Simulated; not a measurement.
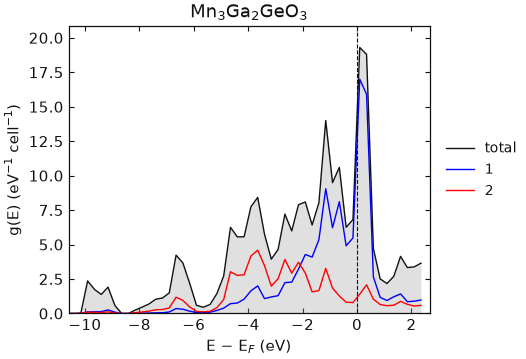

Density of states. Energies are counted from the Fermi level. The partial curves are projected on Löwdin-orthogonalised atomic shells.

Structure: Mn3Ga2GeO3, space group P-62m (No. 189), 9 atoms in the cell; a = 6.06 Å, b = 6.06 Å, c = 3.70 Å, α = 90.00°, β = 90.00°, γ = 60.00°.

Computed with an electronic-structure code: DFT with r2SCAN, PAW plane waves, no spin polarisation, 7×7×9 k mesh, 500 eV cutoff, Fermi-Dirac smearing of 0.1 eV.

Question: Assign each number in the legend. The candidates: Mn 3d, O 2p.

Answer: 1 is Mn 3d; 2 is O 2p.

Question: Metal or insulator, and how many states lie at the Fermi level?

Answer: It is a metal. The density of states at the Fermi level isn't well fixed here: it changes fast, and within 0.3 eV it runs from 6.5 to 19 per eV and cell.

The run has no spin polarisation, so a magnetic state may lie lower. The structure was built from a prototype or by substitution, so it need not be a known phase. The atoms aren't at rest in this cell (largest force 1.3 eV/Å), so the relaxed material can differ. The cell is at −7 GPa in this functional.

Time and hardware: the run behind this (9 atoms in its input) took 3.1 min of wall time on one thread (processor not recorded). The program was a development build.
